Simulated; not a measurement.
# Nb2Si2O: a trial structure relaxed

Aim: relax a trial structure of Nb2Si2O and see where it ends.

Program: an electronic-structure code. Level of theory: DFT PBE, scalar-relativistic, plane waves, PAW. These are calculated values, not measurements.

1 further run of the same task is left out (set aside as unsound or not needed).

## Step 1: The system as given

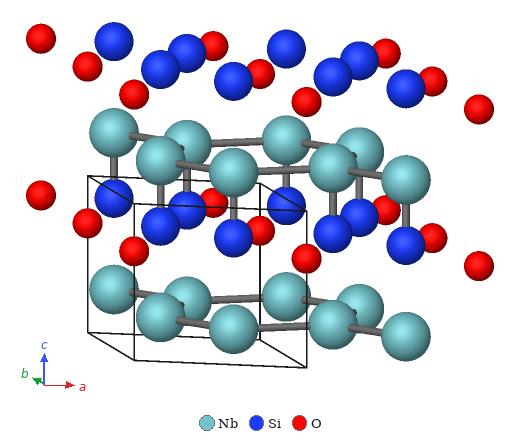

The starting structure, seen slightly off an axis (niobium teal, silicon blue, oxygen red). 2×2×2 cells are drawn. Atoms on the faces are drawn again on the opposite ones.

As a file:

```cif
data_structure
_symmetry_space_group_name_H-M 'P 1'
_symmetry_Int_Tables_number 1
_cell_length_a 4.6501
_cell_length_b 4.6501
_cell_length_c 4.1400
_cell_angle_alpha 90.000
_cell_angle_beta 90.000
_cell_angle_gamma 120.000
_cell_volume 77.53
loop_
_atom_site_label
_atom_site_type_symbol
_atom_site_fract_x
_atom_site_fract_y
_atom_site_fract_z
_atom_site_occupancy
Nb1 Nb 0.33333 0.66667 0.17134 1
Nb2 Nb 0.66667 0.33333 0.17134 1
Si1 Si 0.33333 0.66667 0.75341 1
Si2 Si 0.66667 0.33333 0.75341 1
O1 O 0.00000 0.00000 0.69678 1
```

The cell is invented: random cell by space group and Wyckoff sites (P6mm, No. 183). Its size is a rough estimate.

## Step 2: The guess as it stands, on a coarse mesh

Input file input.yaml:

```yaml
crystal:
  lattice:
    - [4.65007344, 0.0, 0.0]
    - [-2.32503672, 4.02708173, 0.0]
    - [0.0, 0.0, 4.14002948]
  atoms:
    - { symbol: Nb, position: [0.33333333, 0.66666667, 0.17134453] }
    - { symbol: Nb, position: [0.66666667, 0.33333333, 0.17134453] }
    - { symbol: Si, position: [0.33333333, 0.66666667, 0.75341393] }
    - { symbol: Si, position: [0.66666667, 0.33333333, 0.75341393] }
    - { symbol: O, position: [0.0, 0.0, 0.69677624] }
basis:
  ecutwfc: 420
kpoints:
  mp_grid: { grid: [6, 6, 4] }
hamiltonian:
  xc: pbe
scf:
  occupations: { method: gaussian, width: 0.1 }
  lower_state_search: "off"
output:
  forces: true
  stress: true
  eigenvalues: true
```

Command:

```
$ dft run input.yaml --threads 1 --pin off --max-ram 2560MiB --backend cpu --events-out ev --progress --plain --runs-dir out
```

The log of the run, cut to the lines that bear on the results:

```text
[...]
SCF converged after 8 iterations
Free energy (F): -10922.321166 eV
[...]
E sigma→0 (E₀):  -10922.311212 eV
Entropy (-TS):   -0.019907 eV (-3.981 meV/atom)
Fermi energy:    11.797313 eV
[...]
--- Forces (eV/Å), atoms counted from 1 ---
  atom   1  Nb     0.00000000     0.00000000    25.69363050
  atom   2  Nb     0.00000000    -0.00000000    25.69363050
  atom   3  Si     0.00000000     0.00000000   -25.47577955
  atom   4  Si     0.00000000    -0.00000000   -25.47577955
  atom   5  O     -0.00000000     0.00000000    -0.43559692
[...]
--- Stress (GPa, compression-positive) ---
       -8.842206       0.000000       0.000000
       -0.000000      -8.842206       0.000000
        0.000000       0.000000     204.040001
  P = ⅓ Tr σ = 62.1185 GPa (621.185 kbar)
--- Band table (eV; the first three rows and the last of 21) ---
  k-point 0: bands = ["-42.3109", "-41.9981", "-19.6037", "-19.3017", "-18.6322", "-18.6322", "-17.5972", "-17.5972", "-4.8816", "2.3533", "6.7580", "8.3517", "8.3517", "8.3528", "8.3528", "9.1696", "9.9336", "10.9821", "10.9821", "12.3668", "12.3668", "13.1536", "13.1536", "13.7044", "13.7044"]
[...]
```

It took 3.1 s on 1 thread of AMD EPYC 7R43 (Zen 3), shared host; peak memory 0.37 GiB.

From the probe: pressure 62.1 GPa, largest force 25.69 eV/Å, gap on this mesh none (metal). A cheap, loose relaxation comes first.

(Part 1 of 3 ends here.)
